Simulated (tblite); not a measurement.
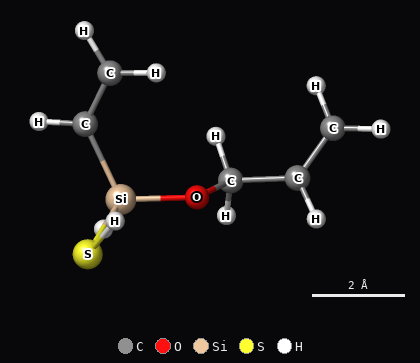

Figure 1. The starting structure (ball-and-stick view, seen at a tilt).

# Run report: C5H10OSSi, geometry relaxation (part 1 of 2)

The run: geometry relaxation of C5H10OSSi. Method and program: GFN2-xTB geometry optimisation, gas phase (tblite 0.8.0).

It belongs to a series of runs on one base structure; here: H on O replaced by allyl.

## Input file
```
{"job": {"kind": "relax", "xc": "GFN2-xTB", "basis": "xTB"}, "charge": 0, "multiplicity": 1}
C     -2.810200     1.469400     0.663900
C     -2.165200     1.058300    -0.434000
C     -1.287200    -0.171900    -0.479500
O     -0.009000     0.257100    -0.917100
Si     1.197900    -0.890400    -0.971000
S      2.722000    -0.123500    -2.259500
C      1.964700    -1.201200     0.653400
C      1.925000    -0.399500     1.735600
H     -2.761100     0.934100     1.608900
H     -3.428100     2.372300     0.637200
H     -2.243600     1.627300    -1.345700
H     -1.251700    -0.658600     0.501500
H     -1.733300    -0.868100    -1.198100
H      0.669600    -2.148900    -1.547800
H      2.888700     1.033900    -1.585600
H      2.499800    -2.143400     0.722700
H      1.398100     0.553500     1.728800
H      2.414600    -0.694100     2.654800
```

The first line tells a small driver script what to run in tblite; the rest is the geometry in Å.

Machine: 1 CPU thread, shared host.

Launched with:
```bash
OMP_NUM_THREADS=1 python <driver script> task.json out
```

## Log
```
step      E/eV     max force
  0    -675.60956    2.158
  1    -675.71204    1.360
  2    -675.74545    0.446
  3    -675.75658    0.273
  4    -675.76495    0.213
  5    -675.76943    0.206
  6    -675.77651    0.260
  7    -675.78280    0.202
  8    -675.78864    0.167
  9    -675.79313    0.167
 10    -675.79679    0.163
 11    -675.80013    0.174
 12    -675.80256    0.138
 13    -675.80432    0.093
 14    -675.80593    0.131
 15    -675.80755    0.125
 16    -675.80902    0.091
 17    -675.81045    0.117
 18    -675.81208    0.127
 19    -675.81390    0.110
 20    -675.81552    0.097
 21    -675.81677    0.084
 22    -675.81797    0.085
 23    -675.81955    0.112
 24    -675.82149    0.145
 25    -675.82325    0.138
 26    -675.82462    0.109
 27    -675.82602    0.085
 28    -675.82776    0.104
 29    -675.82972    0.111
 30    -675.83160    0.091
 31    -675.83323    0.080
 32    -675.83470    0.089
 33    -675.83600    0.074
 34    -675.83692    0.061
 35    -675.83758    0.061
 36    -675.83821    0.052
 37    -675.83882    0.050
 38    -675.83937    0.047
 39    -675.83984    0.045
 40    -675.84026    0.045
 41    -675.84068    0.050
 42    -675.84107    0.045
 43    -675.84133    0.036
 44    -675.84150    0.028
 45    -675.84165    0.036
 46    -675.84180    0.032
 47    -675.84196    0.026
 48    -675.84210    0.024
 49    -675.84223    0.023
 50    -675.84238    0.030
 51    -675.84260    0.039
 52    -675.84284    0.035
 53    -675.84307    0.031
 54    -675.84330    0.037
 55    -675.84357    0.043
 56    -675.84396    0.056
 57    -675.84446    0.056
 58    -675.84491    0.053
 59    -675.84521    0.050
 60    -675.84548    0.046
 61    -675.84584    0.038
 62    -675.84620    0.036
 63    -675.84643    0.041
 64    -675.84656    0.028
 65    -675.84670    0.030
 66    -675.84697    0.041
 67    -675.84731    0.043
 68    -675.84765    0.034
 69    -675.84796    0.036
 70    -675.84829    0.037
 71    -675.84869    0.041
 72    -675.84903    0.042
 73    -675.84925    0.040
 74    -675.84941    0.036
 75    -675.84963    0.038
 76    -675.84994    0.052
 77    -675.85027    0.058
 78    -675.85060    0.061
 79    -675.85098    0.046
 80    -675.85148    0.060
 81    -675.85175    0.059
 82    -675.85203    0.034
 83    -675.85218    0.038
 84    -675.85237    0.045
 85    -675.85260    0.049
 86    -675.85282    0.051
 87    -675.85297    0.031
 88    -675.85311    0.043
 89    -675.85336    0.064
 90    -675.85368    0.066
 91    -675.85415    0.058
 92    -675.85464    0.040
 93    -675.85489    0.110
 94    -675.85523    0.089
 95    -675.85560    0.043
 96    -675.85602    0.082
 97    -675.85639    0.067
 98    -675.85688    0.084
 99    -675.85741    0.052
100    -675.85781    0.086
101    -675.85841    0.052
102    -675.85972    0.053
103    -675.86078    0.051
104    -675.86123    0.091
105    -675.86126    0.052
106    -675.86170    0.045
107    -675.86188    0.067
108    -675.86216    0.085
109    -675.86243    0.056
110    -675.86270    0.046
111    -675.86297    0.030
112    -675.86323    0.038
113    -675.86354    0.031
114    -675.86378    0.027
115    -675.86403    0.025
116    -675.86414    0.029
117    -675.86428    0.038
118    -675.86442    0.043
119    -675.86450    0.035
120    -675.86454    0.024
121    -675.86457    0.019
122    -675.86461    0.017
123    -675.86465    0.016
124    -675.86470    0.017
125    -675.86474    0.019
126    -675.86478    0.022
127    -675.86483    0.020
128    -675.86492    0.026
129    -675.86504    0.029
130    -675.86516    0.044
131    -675.86539    0.032
132    -675.86575    0.035
133    -675.86617    0.046
134    -675.86616    0.131
135    -675.86671    0.072
136    -675.86697    0.032
137    -675.86716    0.032
138    -675.86733    0.037
139    -675.86747    0.034
140    -675.86759    0.019
141    -675.86769    0.021
142    -675.86782    0.024
143    -675.86796    0.034
144    -675.86809    0.037
145    -675.86818    0.022
146    -675.86826    0.018
147    -675.86833    0.022
148    -675.86845    0.041
149    -675.86856    0.043
150    -675.86871    0.031
151    -675.86883    0.042
152    -675.86898    0.033
153    -675.86911    0.030
154    -675.86926    0.021
155    -675.86930    0.018
156    -675.86939    0.026
157    -675.86946    0.023
158    -675.86955    0.023
159    -675.86966    0.021
160    -675.86974    0.025
161    -675.86981    0.034
162    -675.86986    0.026
163    -675.86992    0.020
164    -675.86997    0.017
165    -675.87001    0.018
166    -675.87009    0.022
167    -675.87022    0.022
168    -675.87041    0.029
169    -675.87038    0.096
170    -675.87077    0.040
171    -675.87094    0.033
172    -675.87128    0.091
173    -675.87160    0.034
174    -675.87177    0.030
175    -675.87186    0.106
176    -675.87228    0.024
177    -675.87249    0.024
178    -675.87294    0.066
179    -675.87329    0.037
180    -675.87348    0.043
181    -675.87373    0.055
182    -675.87398    0.051
183    -675.87413    0.053
184    -675.87449    0.049
185    -675.87471    0.043
186    -675.87507    0.044
187    -675.87589    0.065
188    -675.87596    0.065
189    -675.87658    0.041
190    -675.87690    0.050
191    -675.87727    0.037
192    -675.87791    0.040
193    -675.87841    0.045
194    -675.87891    0.116
195    -675.87793    0.144
196    -675.87959    0.051
197    -675.87987    0.062
198    -675.88027    0.067
199    -675.88071    0.076
200    -675.88118    0.066
201    -675.88148    0.062
202    -675.88238    0.051
203    -675.88285    0.055
204    -675.88337    0.057
205    -675.88348    0.073
206    -675.88403    0.049
207    -675.88425    0.037
208    -675.88454    0.050
209    -675.88476    0.046
210    -675.88505    0.044
211    -675.88566    0.090
212    -675.88600    0.078
213    -675.88644    0.073
214    -675.88696    0.055
215    -675.88730    0.053
216    -675.88750    0.046
217    -675.88769    0.038
218    -675.88788    0.043
219    -675.88813    0.041
220    -675.88835    0.028
221    -675.88851    0.029
222    -675.88870    0.025
223    -675.88889    0.032
224    -675.88913    0.045
225    -675.88939    0.040
226    -675.88971    0.069
227    -675.88987    0.058
228    -675.89042    0.057
229    -675.89085    0.056
230    -675.89135    0.041
231    -675.89155    0.035
232    -675.89195    0.038
233    -675.89227    0.036
234    -675.89254    0.050
235    -675.89278    0.035
236    -675.89299    0.029
237    -675.89323    0.031
238    -675.89336    0.028
239    -675.89350    0.029
240    -675.89360    0.030
241    -675.89368    0.024
242    -675.89375    0.021
243    -675.89380    0.021
244    -675.89383    0.013
245    -675.89386    0.023
246    -675.89389    0.015
247    -675.89390    0.012
248    -675.89391    0.009
```

## Trajectory as extended XYZ (Å, eV, eV/Å), 12 of the 249 frames kept, from step=0 to step=248
```
18
Properties=species:S:1:pos:R:3:forces:R:3 step=0 energy=-675.60956
C    -2.8102    1.4694    0.6639    0.2220   0.0270  -0.7150
C    -2.1652    1.0583   -0.4340   -0.4870   0.0070   1.2710
C    -1.2872   -0.1719   -0.4795   -0.4770   1.0530  -0.1460
O    -0.0090    0.2571   -0.9171    0.4900  -1.3560   0.0720
Si    1.1979   -0.8904   -0.9710   -1.3770   0.6790  -1.2350
S     2.7220   -0.1235   -2.2595    0.1050   0.5130   0.0840
C     1.9647   -1.2012    0.6534    0.3900   0.2870   2.1030
C     1.9250   -0.3995    1.7356   -0.0160  -0.6360  -0.8280
H    -2.7611    0.9341    1.6089    0.0030   0.1680  -0.3330
H    -3.4281    2.3723    0.6372    0.3040  -0.4960   0.0870
H    -2.2436    1.6273   -1.3457    0.1200  -0.0660  -0.0930
H    -1.2517   -0.6586    0.5015    0.1650   0.0850  -0.0800
H    -1.7333   -0.8681   -1.1981    0.2050  -0.1200  -0.0530
H     0.6696   -2.1489   -1.5478    0.2370   0.3490   0.0370
H     2.8887    1.0339   -1.5856   -0.0720  -0.4380  -0.2740
H     2.4998   -2.1434    0.7227    0.0730   0.1200   0.1810
H     1.3981    0.5535    1.7288    0.1870  -0.3600  -0.0090
H     2.4146   -0.6941    2.6548   -0.0740   0.1860  -0.0670
18
Properties=species:S:1:pos:R:3:forces:R:3 step=23 energy=-675.81955
C    -2.8033    1.5017    0.6539   -0.0330   0.0050   0.0550
C    -2.1392    1.1049   -0.4132    0.0130   0.0630  -0.0210
C    -1.3258   -0.1466   -0.4512    0.0360  -0.0310  -0.0080
O    -0.0340    0.0991   -0.9508    0.0220   0.0210  -0.0430
Si    1.2059   -0.9399   -1.0053    0.0070  -0.0310  -0.0070
S     2.6411   -0.0211   -2.3174   -0.0290   0.0390   0.0740
C     1.9722   -1.2550    0.6912    0.0110   0.0400  -0.0120
C     1.8911   -0.4313    1.7267    0.0220   0.0210   0.0060
H    -2.7665    0.9390    1.5718   -0.0420   0.0060   0.0440
H    -3.4208    2.3824    0.6539    0.0300   0.0320  -0.0040
H    -2.1634    1.6706   -1.3314    0.0310   0.0150  -0.0660
H    -1.2701   -0.5860    0.5485    0.0760  -0.0570   0.0590
H    -1.8137   -0.8696   -1.1146   -0.0540  -0.0840  -0.0360
H     0.8812   -2.2076   -1.6560   -0.0090   0.0600   0.0120
H     2.8595    1.0653   -1.5889   -0.0380  -0.0440  -0.0180
H     2.5560   -2.1596    0.8026    0.0140  -0.0090   0.0030
H     1.3387    0.4957    1.6814   -0.0130  -0.0440  -0.0240
H     2.3823   -0.6358    2.6673   -0.0430  -0.0010  -0.0130
18
Properties=species:S:1:pos:R:3:forces:R:3 step=45 energy=-675.84165
C    -2.7624    1.5346    0.6521   -0.0070  -0.0110  -0.0100
C    -2.0560    1.0953   -0.3715    0.0150   0.0070   0.0070
C    -1.3122   -0.2036   -0.4002   -0.0080   0.0130   0.0050
O    -0.0701   -0.0144   -1.0293   -0.0080   0.0020   0.0130
Si    1.2206   -0.9862   -1.0531   -0.0130   0.0160   0.0190
S     2.6017    0.0751   -2.3065    0.0230  -0.0180  -0.0210
C     1.9723   -1.2512    0.6573    0.0060  -0.0150   0.0110
C     1.8054   -0.4313    1.6853   -0.0160  -0.0080   0.0030
H    -2.8579    0.9681    1.5637    0.0120  -0.0100   0.0070
H    -3.2918    2.4706    0.6136    0.0050   0.0040   0.0030
H    -1.9612    1.6751   -1.2785   -0.0090   0.0020  -0.0120
H    -1.1711   -0.6002    0.6116    0.0060  -0.0020  -0.0160
H    -1.8855   -0.9426   -0.9787    0.0130   0.0060   0.0140
H     0.9728   -2.2579   -1.7202    0.0080  -0.0020  -0.0030
H     2.7164    1.1415   -1.5309   -0.0150   0.0090  -0.0020
H     2.6072   -2.1175    0.7939    0.0080  -0.0020  -0.0120
H     1.1923    0.4542    1.6155   -0.0090   0.0000  -0.0090
H     2.2708   -0.6035    2.6442   -0.0100   0.0080   0.0030
18
Properties=species:S:1:pos:R:3:forces:R:3 step=68 energy=-675.84765
C    -2.7230    1.5331    0.6698   -0.0090  -0.0160   0.0020
C    -2.0257    1.1044   -0.3647   -0.0310   0.0010  -0.0130
C    -1.2677   -0.1859   -0.3989   -0.0010   0.0080   0.0150
O    -0.0276    0.0065   -1.0312   -0.0190   0.0070  -0.0240
Si    1.2405   -0.9969   -1.0532    0.0200   0.0150  -0.0120
S     2.6591    0.0312   -2.2950   -0.0160   0.0040   0.0070
C     1.9634   -1.2621    0.6683    0.0160   0.0280   0.0110
C     1.7227   -0.4556    1.6926    0.0120   0.0000  -0.0010
H    -2.7844    0.9681    1.5856    0.0040  -0.0010   0.0060
H    -3.2790    2.4545    0.6384    0.0320  -0.0030   0.0020
H    -1.9680    1.6801   -1.2774    0.0160  -0.0060  -0.0160
H    -1.1172   -0.5783    0.6122   -0.0120  -0.0150   0.0150
H    -1.8396   -0.9332   -0.9686    0.0190   0.0270  -0.0010
H     0.9638   -2.2609   -1.7226    0.0080  -0.0140  -0.0040
H     2.5889    1.1930   -1.6630   -0.0100  -0.0130  -0.0170
H     2.6474   -2.0880    0.8138   -0.0120  -0.0210  -0.0100
H     1.0658    0.3959    1.5988   -0.0020  -0.0080   0.0290
H     2.1718   -0.5997    2.6634   -0.0160   0.0060   0.0110
18
Properties=species:S:1:pos:R:3:forces:R:3 step=90 energy=-675.85368
C    -2.6456    1.5339    0.6928    0.0130   0.0050  -0.0120
C    -1.9935    1.1028   -0.3694    0.0180  -0.0070   0.0050
C    -1.2362   -0.1861   -0.4233    0.0140  -0.0110  -0.0050
O     0.0009    0.0178   -1.0599    0.0080  -0.0260   0.0050
Si    1.2782   -0.9771   -1.0395   -0.0360  -0.0330   0.0050
S     2.6824    0.0247   -2.3119    0.0170   0.0630   0.0080
C     1.9564   -1.2336    0.7025    0.0090  -0.0180  -0.0320
C     1.6289   -0.4890    1.7486   -0.0050  -0.0030   0.0100
H    -2.6745    0.9667    1.6086   -0.0010   0.0010   0.0090
H    -3.1875    2.4627    0.6856   -0.0200   0.0190   0.0080
H    -1.9604    1.6777   -1.2841   -0.0050   0.0000   0.0020
H    -1.0820   -0.5916    0.5822   -0.0140  -0.0090  -0.0060
H    -1.8056   -0.9274   -1.0008   -0.0050   0.0080  -0.0180
H     1.0153   -2.2655   -1.6755    0.0020   0.0250   0.0080
H     2.3776    1.2579   -1.9346   -0.0060  -0.0440  -0.0130
H     2.6660   -2.0388    0.8468   -0.0040   0.0010   0.0010
H     0.9395    0.3366    1.6659   -0.0070   0.0120   0.0030
H     2.0313   -0.6655    2.7340    0.0210   0.0160   0.0210
```

Cost: the GFN2-xTB geometry optimisation behind this (18 atoms in its input) needed 6.8 s of wall time on one thread of Intel Xeon at 2.5 GHz, with a peak memory of 0.18 GiB. The machine was shared, so the time is rough.
